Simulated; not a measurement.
## Electronic structure of CGeLiS (doublet) in real space

Input

```
crystal:
  periodic: [false, false, false]
  atoms:
    - {symbol: C, position_ang: [-0.055814, -0.284634, -0.226582]}
    - {symbol: Ge, position_ang: [-0.716332, 0.892811, -1.529471]}
    - {symbol: Li, position_ang: [0.925341, -0.796692, 1.345559]}
    - {symbol: S, position_ang: [0.670723, 1.320005, 0.354864]}
basis:
  gaussian: {orbitals: def2-TZVPD}
magnetization: {spin_polarized: true, initial_magnetization: 1}
hamiltonian: {xc: {name: PBE0}}
output: {forces: true, orbitals: {seedname: orbitals}}
```

Run with:

```sh
dft run input.yaml --threads 1 --pin off --max-ram 2610MiB --events-out events.jsonl --progress --plain --runs-dir runs
```

Geometry: PBE0-D3(BJ)/pcseg-1.

Method: isolated molecule in a Gaussian basis; Kohn-Sham density functional theory, functional PBE0.

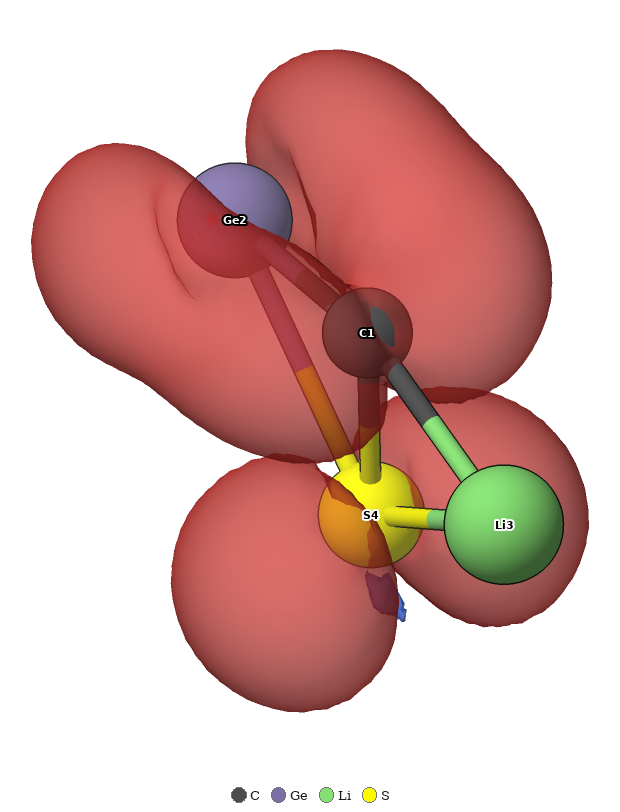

Figure 1. Isosurfaces of the spin density at +0.015 (red) and −0.015 e/Å³ (blue), seen at an oblique angle.

### Where is the unpaired spin?

The unpaired spin (1 electron) lies mostly on S4 (about 0.4), C1 (about 0.3) and Ge2 (about 0.3), in electrons by Hirshfeld's partition.

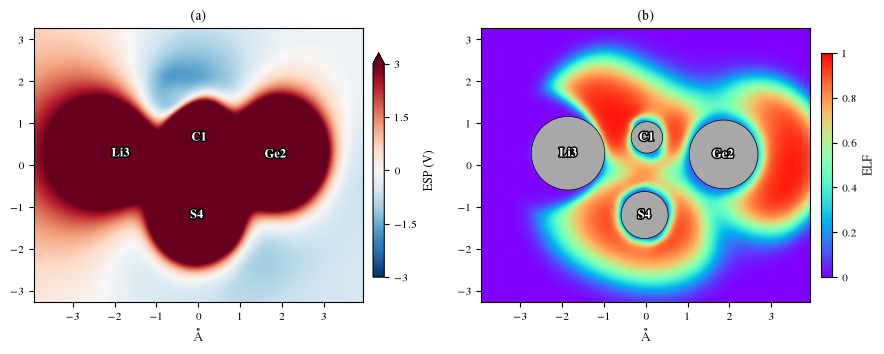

Figure 2. (a) electrostatic potential; (b) ELF on the molecular plane. Grey discs cover the atomic cores in the ELF map.

### What does the map show?

The plane passes through C, Ge, Li and S nuclei. C–S (1.85 Å): the ELF peaks at about 0.80 between the atoms (a shared electron pair). C–Ge (1.88 Å): the ELF peaks at about 0.90 in the valence shell of C, 0.7 Å from its nucleus, and is about 0.55 at the midpoint. C–Li (1.92 Å): the ELF peaks at about 0.90 in the valence shell of C, 0.7 Å from its nucleus, and is about 0.80 at the midpoint. Li–S (2.35 Å): the ELF peaks at about 0.80 in the valence shell of S, 0.9 Å from its nucleus, and falls to about 0.05 next to Li (an ionic contact with no shared pair). Ge–S (2.38 Å): the ELF peaks at about 0.70 in the valence shell of S, 0.9 Å from its nucleus, and is about 0.50 at the midpoint. In this plane, outside the dense part of the molecule, the potential is most negative (−1.7 V) near C1.

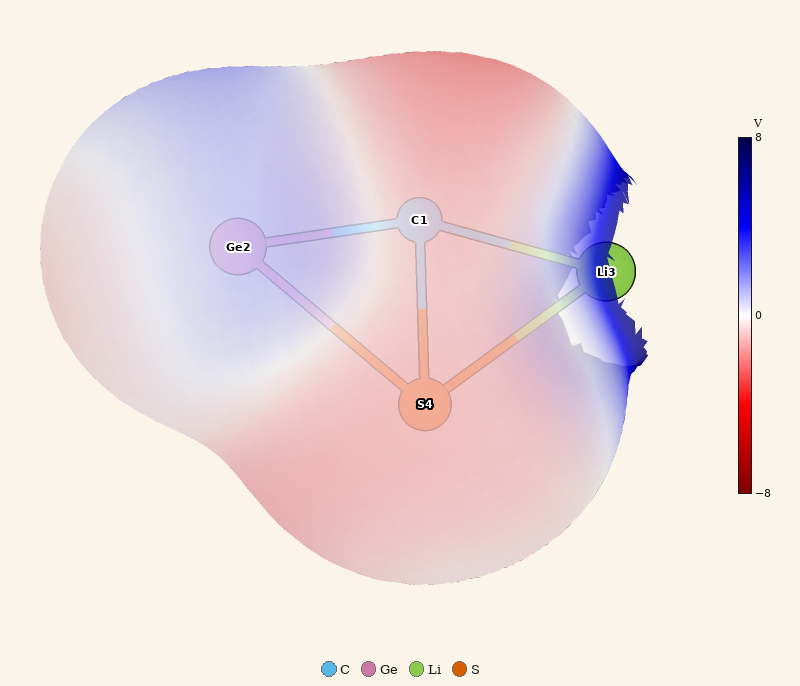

Figure 3. The molecular electrostatic potential painted on the density surface at 0.004 e/bohr³, seen at a tilt; red is negative and blue positive.

### Which sites attract a positive test charge, and which a negative one?

A positive charge is drawn to the negative regions and a negative charge to the positive ones. The most negative region (about −1.6 V) lies over C1, the most positive (about +6.7 V) over Li3.

### How polar is the molecule by this calculation?

Its dipole moment is 4.80 D.

Cost: the run behind this (4 atoms in its input) took 44 s of wall time on one thread of AMD EPYC (Zen 3). The host was shared, so the time is rough. The program was a development build.
